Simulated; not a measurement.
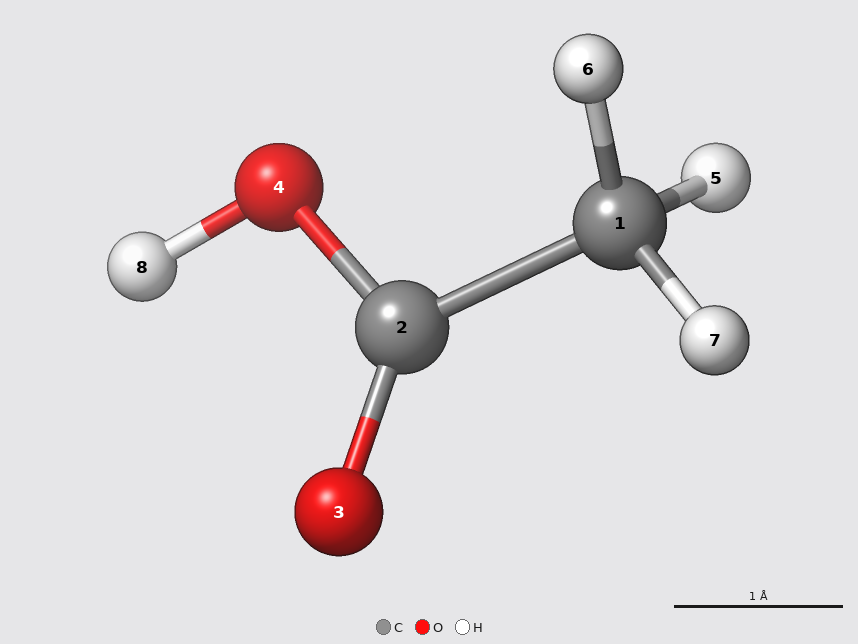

The computed structure is the end point of a PBE0-D4/def2-TZVP optimisation. No frequency run is at hand to confirm it as a minimum.

Which atoms are bonded, and how long are the bonds?

```json
{"bond": "C1–C2", "length (Å)": "1.495"}
{"bond": "C1–H5", "length (Å)": "1.092"}
{"bond": "C1–H6", "length (Å)": "1.092"}
{"bond": "C1–H7", "length (Å)": "1.087"}
{"bond": "C2–O3", "length (Å)": "1.200"}
{"bond": "C2–O4", "length (Å)": "1.346"}
{"bond": "O4–H8", "length (Å)": "0.967"}
```

Timing: the PBE0-D4/def2-TZVP relaxation behind this took 17 s of wall time on one NVIDIA H100 GPU, with 4 threads (processor not recorded). Shared GPU; development build.
